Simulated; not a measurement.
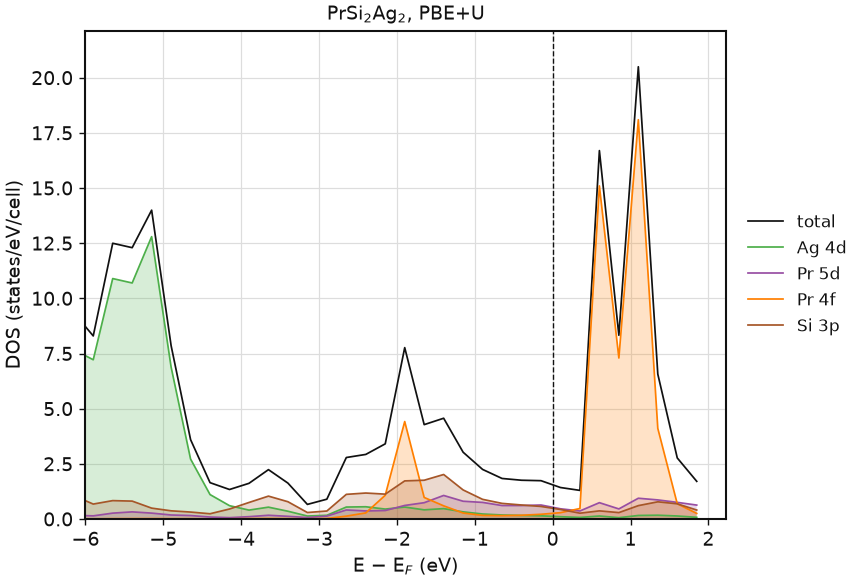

(Drawn from a calculation with the program.)

Density of states. Energies are counted from the Fermi level. The partial curves are projected on Löwdin-orthogonalised atomic shells.

Input of the run:

```
crystal:
  lattice:
    - [0.047798, 4.25697, 0.057827]
    - [4.217377, 0.047798, -0.042605]
    - [2.186309, 2.079469, -5.417058]
  atoms:
    - { symbol: Pr, position: [0.991653, 0.99967, 0.006381] }
    - { symbol: Ag, position: [0.747678, 0.240842, 0.493556] }
    - { symbol: Ag, position: [0.249626, 0.752328, 0.490823] }
    - { symbol: Si, position: [0.379513, 0.385204, 0.242507] }
    - { symbol: Si, position: [0.615969, 0.626882, 0.765917] }
kpoints:
  mp_grid: { grid: [5, 5, 4], shift: [0.0, 0.5, 0.0] }
magnetization:
  spin_polarized: false
scf:
  occupations: { method: gaussian, width: 0.2029 }
  lower_state_search: "off"
  max_iter: 200
hamiltonian:
  pseudopotentials: { kind: paw }
  xc: pbe
  hubbard:
    projectors: all-electron-ortho-atomic
    sites: [{ species: Pr, l: f, u_eff: 3.25 }]
basis:
  ecutwfc: 420
  fft_grid_basis: typed
output:
  forces: true
  stress: true
  eigenvalues: true
  bader: true
  populations: true
  elf: true
  write_potential: true
  volumetric_format: npy
  dos:
    e_range: [-12, 8]
    de: 0.05
    projected: { site_lists: { Ag: [Ag], Pr: [Pr], Si: [Si] } }
checkpoint:
  read: saved_state
```

What is the density of states at the Fermi level?

It is a metal. The density of states at the Fermi level is about 1.6 per eV and cell (mean within 0.25 eV), or 0.32 per atom.

Where is the centre of the Pr 4f band?

Over the range shown, the centre of the Pr 4f weight lies 0.5 eV above the Fermi level, and about 15 % of the shell is filled.

Where is the tallest peak in the window, and which states make it?

The tallest peak in the window is at 1.1 eV; by projected weight it is Pr 4f (90 %).

The open f shell carries no moment in this run, so this isn't likely the ground state. This magnetic state lies 289 meV an atom above the lowest one found. The atoms aren't at rest in this cell (largest force 1.9 eV/Å), so the relaxed material can differ. Spin-orbit coupling is left out, which matters for Pr.

The run behind this (5 atoms in its input) took 3.5 min on one thread (processor not recorded). The program was a development build.
